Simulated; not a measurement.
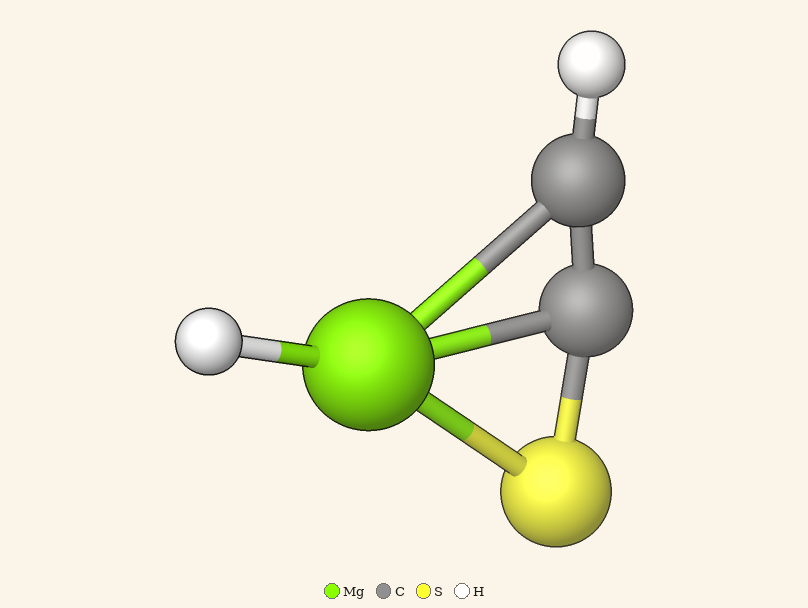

The picture shows a molecular structure as a ball-and-stick model. Every bond is drawn as one stick, whatever its order.

Computed geometry: PBE0-D4/def2-TZVP optimisation. No frequency run is at hand to confirm it as a minimum.

Give the formula.

Answer. C2H2MgS, 6 atoms: 2 carbon, 2 hydrogen, 1 magnesium and 1 sulfur.

Which point group does it belong to?

Answer. Cs.

The parts below concern this one geometry. Atoms keep their numbers from picture to picture.

### Shape

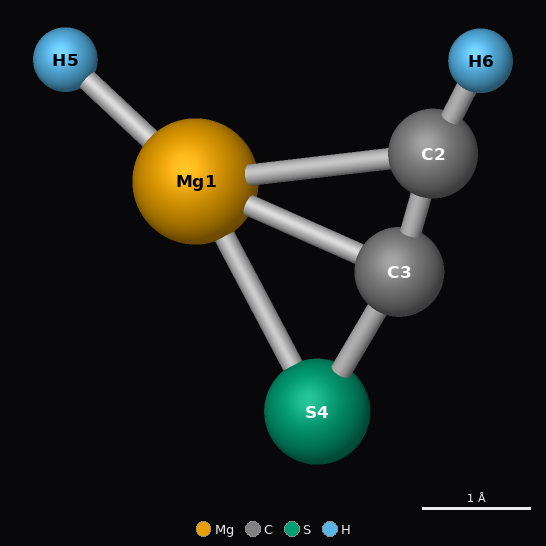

No frequency run is at hand to confirm it as a minimum.

What are the angles C2–Mg1–C3, C2–Mg1–S4, C2–Mg1–H5, C3–Mg1–S4, C3–Mg1–H5, S4–Mg1–H5, Mg1–C2–C3, Mg1–C2–H6, C3–C2–H6, Mg1–C3–C2, Mg1–C3–S4, C2–C3–S4, Mg1–S4–C3?

```tsv
angle	degrees
C2–Mg1–C3	29.1
C2–Mg1–S4	71.1
C2–Mg1–H5	130.5
C3–Mg1–S4	42.0
C3–Mg1–H5	159.6
S4–Mg1–H5	158.4
Mg1–C2–C3	61.0
Mg1–C2–H6	130.0
C3–C2–H6	169.1
Mg1–C3–C2	90.0
Mg1–C3–S4	75.9
C2–C3–S4	165.9
Mg1–S4–C3	62.1
```

### Electronic properties

No frequency run is at hand to confirm it as a minimum. Properties computed with RKS PBE0-D4/def2-TZVPP.

Estimate the LUMO energy (Kohn–Sham orbital).

Answer. −0.98 eV.

Give the HOMO energy (Kohn–Sham orbital) at this level.

Answer. −6.82 eV.

### Dipole moment

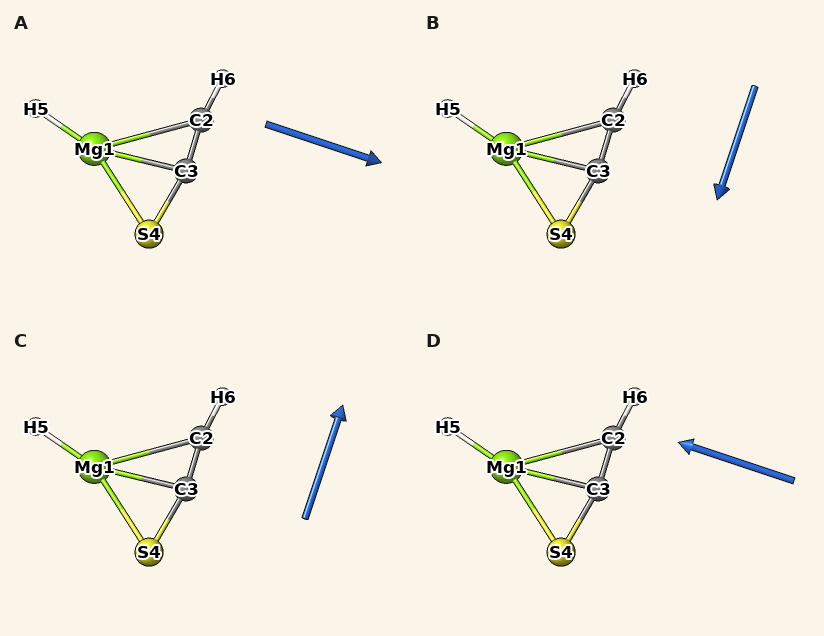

The same molecule four times, each with an arrow. No frequency run is at hand to confirm it as a minimum. Method: RKS PBE0-D4/def2-TZVP.

Which arrow points along the dipole moment, from the negative to the positive end?

Answer. C. The dipole moment is 1.34 D; it points from the side of S4 to the side of H6 (the outermost atoms at the two ends).

### Charges

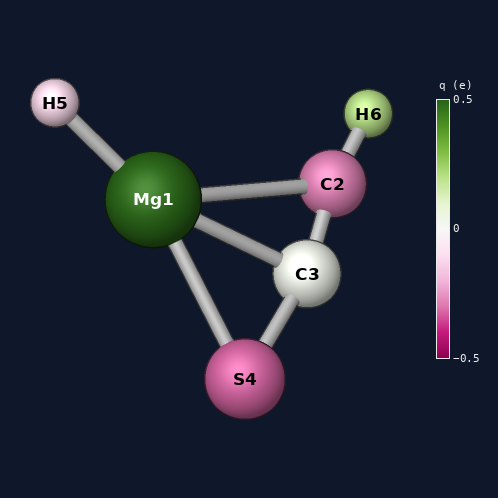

Atoms are coloured by their Mulliken charges. No frequency run is at hand to confirm it as a minimum. Method: RKS PBE0-D4/def2-TZVP.

Give the Mulliken charges atom by atom.

```json
{"atom": "Mg1", "value (e)": "0.48"}
{"atom": "C2", "value (e)": "−0.28"}
{"atom": "C3", "value (e)": "0.02"}
{"atom": "S4", "value (e)": "−0.31"}
{"atom": "H5", "value (e)": "−0.11"}
{"atom": "H6", "value (e)": "0.19"}
```

Mulliken values depend strongly on the basis set and can even reverse the polarity of a bond.

Wall-clock times with 6 atoms in the input: PBE0-D4/def2-TZVPP, 2.4 s; PBE0-D4/def2-TZVP, 24 s. They ran on 2 threads of Arm Neoverse V2. Launch command: `dft run in.yaml --threads 2 --pin off --events-out ev --progress --plain --max-ram 4352MiB`. This isn't a like-for-like benchmark. The hosts were shared, so the times are rough. The program was a development build.
